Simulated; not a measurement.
## TaH$_{2}$SF$_{5}$: molecular dynamics (part 1 of 3)

The run: molecular dynamics of TaH$_{2}$SF$_{5}$. Method and program: RKS PBE-D4/def2-SVP.

It belongs to a series of runs on one base structure; here: dynamics from the highest image of the converged band.

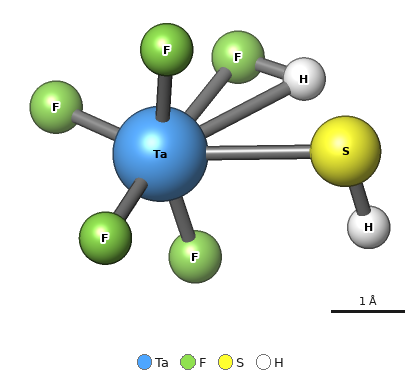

Figure 1. The structure as given in the input (ball-and-stick view, seen at a tilt). Sticks mark near contacts. Bond lengths as drawn: F–H 1.11 Å, F–Ta 1.87 to 2.19 Å, H–S 1.36 Å, H–Ta 2.37 Å and S–Ta 2.59 Å.

Results in brief:

```json
{"quantity": "outcome", "value": "finished"}
{"quantity": "mean temperature over the second half", "value": "674 K"}
{"quantity": "trajectory", "value": "200 steps, 100 fs"}
{"quantity": "ensemble", "value": "nve"}
{"quantity": "temperature in the input", "value": "100.0 K"}
{"quantity": "time step", "value": "0.5 fs"}
{"quantity": "potential energy (last step)", "value": "−25983.4291 eV"}
{"quantity": "mean-field energy (last step)", "value": "−25983.2436 eV"}
{"quantity": "largest force (length of the vector) (last step)", "value": "1.735 eV/Å"}
{"quantity": "hardware", "value": "4 threads of Arm Neoverse V1, 24 GiB of memory available, shared host"}
{"quantity": "wall time", "value": "6 min (CPU time 23 min)"}
{"quantity": "peak memory", "value": "0.2 GiB"}
```

So short a trajectory is not equilibrated.

Input file:
```yaml
crystal:
  periodic: [false, false, false]
  atoms:
    - { symbol: Ta, position_ang: [-0.235052, -0.263525, 0.253764] }
    - { symbol: F, position_ang: [1.933552, 0.035843, 0.315639] }
    - { symbol: F, position_ang: [-0.209394, 0.203989, 2.084765] }
    - { symbol: F, position_ang: [0.040352, -1.173977, -1.384651] }
    - { symbol: F, position_ang: [-0.123732, 1.472376, -0.439073] }
    - { symbol: F, position_ang: [-2.055169, -0.672876, 0.277481] }
    - { symbol: S, position_ang: [0.98562, -2.328222, 1.240387] }
    - { symbol: H, position_ang: [1.141627, -2.985696, 0.05618] }
    - { symbol: H, position_ang: [1.963399, -0.983112, 0.766808] }
basis:
  gaussian: { orbitals: def2-SVP }
hamiltonian:
  xc: pbe
  dispersion: d4
md:
  timestep: 0.5
  n_steps: 200
  ensemble: nve
  temperature: 100.0
  initial_velocities: maxwell_boltzmann
  seed: 9882
```

Run as:
```bash
dft run input.yaml --threads 4 --pin off --max-ram 5120MiB --backend cpu --events-out ev --progress --plain --runs-dir out
```

What the program printed:
```
Engine: dft, aarch64-unknown-linux-gnu
Functional definition: PBE
  parameter kappa = 0.804
  parameter beta = 0.06672455060314922
  exchange = pbe_x(kappa = kappa, mu = beta*pi^2/3)
  correlation = pbe_c(beta = beta)
1365 factors; their error is unknown
mean field evaluation 1: about -25974.0806 eV, gradient 7.2e1 eV
mean field evaluation 2: about -25864.1798 eV, gradient 2.6e2 eV
mean field evaluation 4: about -25982.3219 eV, gradient 1.6e1 eV
mean field evaluation 8: about -25982.7776 eV, gradient 2.0e-1 eV
mean field evaluation 16: about -25982.6943 eV, gradient 6.4e-4 eV
mean field -25982.69434712 eV, -954.8464055540 hartree, gradient 6.7e-5 eV, S^2 0.000000; 0 other end points of the search recorded, 0 dependent functions left out
the calculation of the forces begins
reference -25982.69441349 eV, -954.8464079930 hartree; 38, 38 occupied and 92, 92 virtual orbitals, 1365 factors
md step     0: t =     0.00 fs  T =   100.0 K  F+E_penalty+E_count = -25982.89405334 eV  E_kin = 0.090482 eV  conserved = -25982.80357134 eV  (32 SCF iters)
these checks for a lower state are left out or cut short: starts, cluster_reference, orbital_swaps, neighbouring_geometries, increment
1365 factors; their error is unknown
mean field -25982.69373051 eV, -954.8463828938 hartree, gradient 1.7e-5 eV, S^2 0.000000; 0 other end points of the search recorded, 0 dependent functions left out
the calculation of the forces begins
reference -25982.69379689 eV, -954.8463853332 hartree; 38, 38 occupied and 92, 92 virtual orbitals, 1365 factors
md step     1: t =     0.50 fs  T =    99.3 K  F+E_penalty+E_count = -25982.89345476 eV  E_kin = 0.089891 eV  conserved = -25982.80356394 eV  (32 SCF iters)
[... from here on the SCF iterations and repeated set-up lines of each step are left out, up to the last step ...]
md step     2: t =     1.00 fs  T =    97.4 K  F+E_penalty+E_count = -25982.89170172 eV  E_kin = 0.088154 eV  conserved = -25982.80354749 eV  (32 SCF iters)
md step     3: t =     1.50 fs  T =    94.5 K  F+E_penalty+E_count = -25982.88904611 eV  E_kin = 0.085521 eV  conserved = -25982.80352502 eV  (32 SCF iters)
md step     4: t =     2.00 fs  T =    91.0 K  F+E_penalty+E_count = -25982.88583536 eV  E_kin = 0.082334 eV  conserved = -25982.80350097 eV  (32 SCF iters)
md step     5: t =     2.50 fs  T =    87.3 K  F+E_penalty+E_count = -25982.88244231 eV  E_kin = 0.078962 eV  conserved = -25982.80348017 eV  (32 SCF iters)
md step     6: t =     3.00 fs  T =    83.7 K  F+E_penalty+E_count = -25982.87918930 eV  E_kin = 0.075723 eV  conserved = -25982.80346664 eV  (32 SCF iters)
md step     7: t =     3.50 fs  T =    80.5 K  F+E_penalty+E_count = -25982.87628688 eV  E_kin = 0.072824 eV  conserved = -25982.80346279 eV  (32 SCF iters)
md step     8: t =     4.00 fs  T =    77.7 K  F+E_penalty+E_count = -25982.87380219 eV  E_kin = 0.070335 eV  conserved = -25982.80346681 eV  (32 SCF iters)
md step     9: t =     4.50 fs  T =    75.4 K  F+E_penalty+E_count = -25982.87167267 eV  E_kin = 0.068196 eV  conserved = -25982.80347631 eV  (32 SCF iters)
md step    10: t =     5.00 fs  T =    73.2 K  F+E_penalty+E_count = -25982.86974903 eV  E_kin = 0.066262 eV  conserved = -25982.80348714 eV  (32 SCF iters)
md step    11: t =     5.50 fs  T =    71.1 K  F+E_penalty+E_count = -25982.86786007 eV  E_kin = 0.064365 eV  conserved = -25982.80349528 eV  (32 SCF iters)
md step    12: t =     6.00 fs  T =    68.9 K  F+E_penalty+E_count = -25982.86587586 eV  E_kin = 0.062378 eV  conserved = -25982.80349822 eV  (32 SCF iters)
md step    13: t =     6.50 fs  T =    66.6 K  F+E_penalty+E_count = -25982.86375055 eV  E_kin = 0.060256 eV  conserved = -25982.80349452 eV  (32 SCF iters)
md step    14: t =     7.00 fs  T =    64.2 K  F+E_penalty+E_count = -25982.86153942 eV  E_kin = 0.058054 eV  conserved = -25982.80348531 eV  (32 SCF iters)
md step    15: t =     7.50 fs  T =    61.8 K  F+E_penalty+E_count = -25982.85938458 eV  E_kin = 0.055912 eV  conserved = -25982.80347288 eV  (33 SCF iters)
md step    16: t =     8.00 fs  T =    59.7 K  F+E_penalty+E_count = -25982.85748007 eV  E_kin = 0.054020 eV  conserved = -25982.80346016 eV  (33 SCF iters)
md step    17: t =     8.50 fs  T =    58.1 K  F+E_penalty+E_count = -25982.85602556 eV  E_kin = 0.052575 eV  conserved = -25982.80345008 eV  (33 SCF iters)
md step    18: t =     9.00 fs  T =    57.2 K  F+E_penalty+E_count = -25982.85518005 eV  E_kin = 0.051735 eV  conserved = -25982.80344523 eV  (33 SCF iters)
md step    19: t =     9.50 fs  T =    57.0 K  F+E_penalty+E_count = -25982.85502341 eV  E_kin = 0.051577 eV  conserved = -25982.80344649 eV  (33 SCF iters)
md step    20: t =    10.00 fs  T =    57.6 K  F+E_penalty+E_count = -25982.85553560 eV  E_kin = 0.052081 eV  conserved = -25982.80345413 eV  (33 SCF iters)
md step    21: t =    10.50 fs  T =    58.7 K  F+E_penalty+E_count = -25982.85659325 eV  E_kin = 0.053126 eV  conserved = -25982.80346744 eV  (34 SCF iters)
md step    22: t =    11.00 fs  T =    60.2 K  F+E_penalty+E_count = -25982.85798543 eV  E_kin = 0.054501 eV  conserved = -25982.80348413 eV  (33 SCF iters)
md step    23: t =    11.50 fs  T =    61.8 K  F+E_penalty+E_count = -25982.85944846 eV  E_kin = 0.055947 eV  conserved = -25982.80350127 eV  (33 SCF iters)
md step    24: t =    12.00 fs  T =    63.2 K  F+E_penalty+E_count = -25982.86071266 eV  E_kin = 0.057197 eV  conserved = -25982.80351558 eV  (33 SCF iters)
md step    25: t =    12.50 fs  T =    64.1 K  F+E_penalty+E_count = -25982.86155431 eV  E_kin = 0.058030 eV  conserved = -25982.80352407 eV  (33 SCF iters)
md step    26: t =    13.00 fs  T =    64.5 K  F+E_penalty+E_count = -25982.86184257 eV  E_kin = 0.058318 eV  conserved = -25982.80352475 eV  (33 SCF iters)
md step    27: t =    13.50 fs  T =    64.2 K  F+E_penalty+E_count = -25982.86156979 eV  E_kin = 0.058052 eV  conserved = -25982.80351732 eV  (33 SCF iters)
md step    28: t =    14.00 fs  T =    63.4 K  F+E_penalty+E_count = -25982.86085557 eV  E_kin = 0.057352 eV  conserved = -25982.80350343 eV  (33 SCF iters)
md step    29: t =    14.50 fs  T =    62.4 K  F+E_penalty+E_count = -25982.85991993 eV  E_kin = 0.056433 eV  conserved = -25982.80348657 eV  (33 SCF iters)
md step    30: t =    15.00 fs  T =    61.4 K  F+E_penalty+E_count = -25982.85902887 eV  E_kin = 0.055558 eV  conserved = -25982.80347107 eV  (33 SCF iters)
md step    31: t =    15.50 fs  T =    60.7 K  F+E_penalty+E_count = -25982.85842555 eV  E_kin = 0.054964 eV  conserved = -25982.80346111 eV  (33 SCF iters)
md step    32: t =    16.00 fs  T =    60.6 K  F+E_penalty+E_count = -25982.85826579 eV  E_kin = 0.054807 eV  conserved = -25982.80345928 eV  (33 SCF iters)
md step    33: t =    16.50 fs  T =    60.9 K  F+E_penalty+E_count = -25982.85857793 eV  E_kin = 0.055112 eV  conserved = -25982.80346579 eV  (33 SCF iters)
md step    34: t =    17.00 fs  T =    61.6 K  F+E_penalty+E_count = -25982.85925972 eV  E_kin = 0.055781 eV  conserved = -25982.80347853 eV  (32 SCF iters)
md step    35: t =    17.50 fs  T =    62.6 K  F+E_penalty+E_count = -25982.86011208 eV  E_kin = 0.056619 eV  conserved = -25982.80349346 eV  (33 SCF iters)
md step    36: t =    18.00 fs  T =    63.4 K  F+E_penalty+E_count = -25982.86089946 eV  E_kin = 0.057393 eV  conserved = -25982.80350642 eV  (33 SCF iters)
md step    37: t =    18.50 fs  T =    64.0 K  F+E_penalty+E_count = -25982.86141581 eV  E_kin = 0.057902 eV  conserved = -25982.80351402 eV  (33 SCF iters)
md step    38: t =    19.00 fs  T =    64.1 K  F+E_penalty+E_count = -25982.86153814 eV  E_kin = 0.058024 eV  conserved = -25982.80351456 eV  (33 SCF iters)
md step    39: t =    19.50 fs  T =    63.8 K  F+E_penalty+E_count = -25982.86125421 eV  E_kin = 0.057746 eV  conserved = -25982.80350817 eV  (33 SCF iters)
md step    40: t =    20.00 fs  T =    63.2 K  F+E_penalty+E_count = -25982.86066059 eV  E_kin = 0.057164 eV  conserved = -25982.80349674 eV  (33 SCF iters)
md step    41: t =    20.50 fs  T =    62.4 K  F+E_penalty+E_count = -25982.85993483 eV  E_kin = 0.056452 eV  conserved = -25982.80348303 eV  (33 SCF iters)
md step    42: t =    21.00 fs  T =    61.7 K  F+E_penalty+E_count = -25982.85929184 eV  E_kin = 0.055822 eV  conserved = -25982.80347004 eV  (33 SCF iters)
md step    43: t =    21.50 fs  T =    61.3 K  F+E_penalty+E_count = -25982.85893538 eV  E_kin = 0.055475 eV  conserved = -25982.80346062 eV  (33 SCF iters)
md step    44: t =    22.00 fs  T =    61.4 K  F+E_penalty+E_count = -25982.85901412 eV  E_kin = 0.055557 eV  conserved = -25982.80345668 eV  (33 SCF iters)
md step    45: t =    22.50 fs  T =    62.0 K  F+E_penalty+E_count = -25982.85959064 eV  E_kin = 0.056132 eV  conserved = -25982.80345899 eV  (32 SCF iters)
md step    46: t =    23.00 fs  T =    63.2 K  F+E_penalty+E_count = -25982.86062792 eV  E_kin = 0.057161 eV  conserved = -25982.80346725 eV  (32 SCF iters)
md step    47: t =    23.50 fs  T =    64.7 K  F+E_penalty+E_count = -25982.86199476 eV  E_kin = 0.058515 eV  conserved = -25982.80347996 eV  (32 SCF iters)
md step    48: t =    24.00 fs  T =    66.3 K  F+E_penalty+E_count = -25982.86349001 eV  E_kin = 0.059995 eV  conserved = -25982.80349465 eV  (32 SCF iters)
md step    49: t =    24.50 fs  T =    67.8 K  F+E_penalty+E_count = -25982.86488203 eV  E_kin = 0.061374 eV  conserved = -25982.80350828 eV  (32 SCF iters)
md step    50: t =    25.00 fs  T =    69.0 K  F+E_penalty+E_count = -25982.86595723 eV  E_kin = 0.062439 eV  conserved = -25982.80351775 eV  (32 SCF iters)
md step    51: t =    25.50 fs  T =    69.7 K  F+E_penalty+E_count = -25982.86656891 eV  E_kin = 0.063048 eV  conserved = -25982.80352060 eV  (32 SCF iters)
md step    52: t =    26.00 fs  T =    69.8 K  F+E_penalty+E_count = -25982.86667538 eV  E_kin = 0.063160 eV  conserved = -25982.80351571 eV  (32 SCF iters)
md step    53: t =    26.50 fs  T =    69.5 K  F+E_penalty+E_count = -25982.86635653 eV  E_kin = 0.062853 eV  conserved = -25982.80350351 eV  (32 SCF iters)
md step    54: t =    27.00 fs  T =    68.9 K  F+E_penalty+E_count = -25982.86580277 eV  E_kin = 0.062316 eV  conserved = -25982.80348720 eV  (32 SCF iters)
md step    55: t =    27.50 fs  T =    68.3 K  F+E_penalty+E_count = -25982.86527150 eV  E_kin = 0.061801 eV  conserved = -25982.80347050 eV  (32 SCF iters)
md step    56: t =    28.00 fs  T =    68.0 K  F+E_penalty+E_count = -25982.86502491 eV  E_kin = 0.061567 eV  conserved = -25982.80345785 eV  (32 SCF iters)
md step    57: t =    28.50 fs  T =    68.3 K  F+E_penalty+E_count = -25982.86526117 eV  E_kin = 0.061809 eV  conserved = -25982.80345261 eV  (32 SCF iters)
md step    58: t =    29.00 fs  T =    69.2 K  F+E_penalty+E_count = -25982.86606175 eV  E_kin = 0.062606 eV  conserved = -25982.80345616 eV  (32 SCF iters)
md step    59: t =    29.50 fs  T =    70.6 K  F+E_penalty+E_count = -25982.86737055 eV  E_kin = 0.063903 eV  conserved = -25982.80346730 eV  (32 SCF iters)
md step    60: t =    30.00 fs  T =    72.4 K  F+E_penalty+E_count = -25982.86901238 eV  E_kin = 0.065530 eV  conserved = -25982.80348263 eV  (32 SCF iters)
md step    61: t =    30.50 fs  T =    74.3 K  F+E_penalty+E_count = -25982.87074493 eV  E_kin = 0.067247 eV  conserved = -25982.80349818 eV  (32 SCF iters)
md step    62: t =    31.00 fs  T =    76.1 K  F+E_penalty+E_count = -25982.87232540 eV  E_kin = 0.068816 eV  conserved = -25982.80350942 eV  (32 SCF iters)
md step    63: t =    31.50 fs  T =    77.4 K  F+E_penalty+E_count = -25982.87357576 eV  E_kin = 0.070062 eV  conserved = -25982.80351385 eV  (32 SCF iters)
md step    64: t =    32.00 fs  T =    78.4 K  F+E_penalty+E_count = -25982.87442487 eV  E_kin = 0.070914 eV  conserved = -25982.80351089 eV  (32 SCF iters)
md step    65: t =    32.50 fs  T =    78.9 K  F+E_penalty+E_count = -25982.87492105 eV  E_kin = 0.071419 eV  conserved = -25982.80350162 eV  (33 SCF iters)
md step    66: t =    33.00 fs  T =    79.3 K  F+E_penalty+E_count = -25982.87521545 eV  E_kin = 0.071727 eV  conserved = -25982.80348834 eV  (32 SCF iters)
md step    67: t =    33.50 fs  T =    79.6 K  F+E_penalty+E_count = -25982.87552368 eV  E_kin = 0.072049 eV  conserved = -25982.80347439 eV  (32 SCF iters)
md step    68: t =    34.00 fs  T =    80.3 K  F+E_penalty+E_count = -25982.87607568 eV  E_kin = 0.072613 eV  conserved = -25982.80346296 eV  (32 SCF iters)
md step    69: t =    34.50 fs  T =    81.4 K  F+E_penalty+E_count = -25982.87706631 eV  E_kin = 0.073610 eV  conserved = -25982.80345654 eV  (33 SCF iters)
md step    70: t =    35.00 fs  T =    83.1 K  F+E_penalty+E_count = -25982.87861618 eV  E_kin = 0.075159 eV  conserved = -25982.80345671 eV  (32 SCF iters)
md step    71: t =    35.50 fs  T =    85.4 K  F+E_penalty+E_count = -25982.88074854 eV  E_kin = 0.077285 eV  conserved = -25982.80346312 eV  (32 SCF iters)
md step    72: t =    36.00 fs  T =    88.3 K  F+E_penalty+E_count = -25982.88338895 eV  E_kin = 0.079914 eV  conserved = -25982.80347460 eV  (32 SCF iters)
md step    73: t =    36.50 fs  T =    91.6 K  F+E_penalty+E_count = -25982.88638586 eV  E_kin = 0.082897 eV  conserved = -25982.80348877 eV  (32 SCF iters)
md step    74: t =    37.00 fs  T =    95.1 K  F+E_penalty+E_count = -25982.88955113 eV  E_kin = 0.086049 eV  conserved = -25982.80350195 eV  (32 SCF iters)
md step    75: t =    37.50 fs  T =    98.6 K  F+E_penalty+E_count = -25982.89271606 eV  E_kin = 0.089206 eV  conserved = -25982.80351015 eV  (32 SCF iters)
md step    76: t =    38.00 fs  T =   102.0 K  F+E_penalty+E_count = -25982.89579232 eV  E_kin = 0.092282 eV  conserved = -25982.80350995 eV  (32 SCF iters)
md step    77: t =    38.50 fs  T =   105.4 K  F+E_penalty+E_count = -25982.89882441 eV  E_kin = 0.095325 eV  conserved = -25982.80349924 eV  (32 SCF iters)
md step    78: t =    39.00 fs  T =   108.9 K  F+E_penalty+E_count = -25982.90201917 eV  E_kin = 0.098541 eV  conserved = -25982.80347832 eV  (32 SCF iters)
md step    79: t =    39.50 fs  T =   113.0 K  F+E_penalty+E_count = -25982.90573803 eV  E_kin = 0.102288 eV  conserved = -25982.80345033 eV  (32 SCF iters)
md step    80: t =    40.00 fs  T =   118.3 K  F+E_penalty+E_count = -25982.91044501 eV  E_kin = 0.107024 eV  conserved = -25982.80342108 eV  (33 SCF iters)
md step    81: t =    40.50 fs  T =   125.1 K  F+E_penalty+E_count = -25982.91661491 eV  E_kin = 0.113217 eV  conserved = -25982.80339784 eV  (31 SCF iters)
md step    82: t =    41.00 fs  T =   134.0 K  F+E_penalty+E_count = -25982.92461957 eV  E_kin = 0.121232 eV  conserved = -25982.80338759 eV  (32 SCF iters)
md step    83: t =    41.50 fs  T =   145.0 K  F+E_penalty+E_count = -25982.93462114 eV  E_kin = 0.131226 eV  conserved = -25982.80339480 eV  (32 SCF iters)
md step    84: t =    42.00 fs  T =   158.1 K  F+E_penalty+E_count = -25982.94650421 eV  E_kin = 0.143084 eV  conserved = -25982.80342009 eV  (31 SCF iters)
md step    85: t =    42.50 fs  T =   172.9 K  F+E_penalty+E_count = -25982.95986921 eV  E_kin = 0.156410 eV  conserved = -25982.80345956 eV  (31 SCF iters)
md step    86: t =    43.00 fs  T =   188.5 K  F+E_penalty+E_count = -25982.97409360 eV  E_kin = 0.170588 eV  conserved = -25982.80350602 eV  (31 SCF iters)
md step    87: t =    43.50 fs  T =   204.3 K  F+E_penalty+E_count = -25982.98844539 eV  E_kin = 0.184895 eV  conserved = -25982.80355069 eV  (31 SCF iters)
md step    88: t =    44.00 fs  T =   219.5 K  F+E_penalty+E_count = -25983.00222083 eV  E_kin = 0.198635 eV  conserved = -25982.80358567 eV  (31 SCF iters)
md step    89: t =    44.50 fs  T =   233.5 K  F+E_penalty+E_count = -25983.01487091 eV  E_kin = 0.211266 eV  conserved = -25982.80360488 eV  (31 SCF iters)
md step    90: t =    45.00 fs  T =   245.9 K  F+E_penalty+E_count = -25983.02609236 eV  E_kin = 0.222486 eV  conserved = -25982.80360621 eV  (31 SCF iters)
md step    91: t =    45.50 fs  T =   256.7 K  F+E_penalty+E_count = -25983.03586435 eV  E_kin = 0.232274 eV  conserved = -25982.80359071 eV  (31 SCF iters)
```
